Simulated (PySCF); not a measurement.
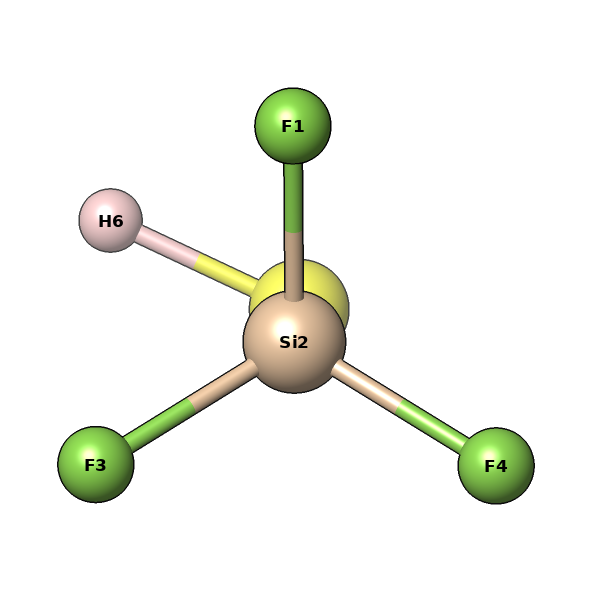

S5 lies behind Si2. The molecule seen nearly along the Si2–S5 bond, Si2 in front. Atoms fade into the background with distance from the viewer. Computed geometry: PBE0-D3(BJ)/def2-SVP optimisation. No frequency run is at hand to confirm it as a minimum.

**What is the torsion angle F1–Si2–S5–H6? The sign is positive where the front bond must turn clockwise to cover the back bond.**

−65°, synclinal (gauche).

Time and hardware: the PBE0-D3(BJ)/def2-SVP geometry optimisation behind this (6 atoms in its input) took 16 s (wall time) on one thread of Intel Xeon 6975P-C, with a peak memory of 0.37 GiB. The host was shared with other jobs.
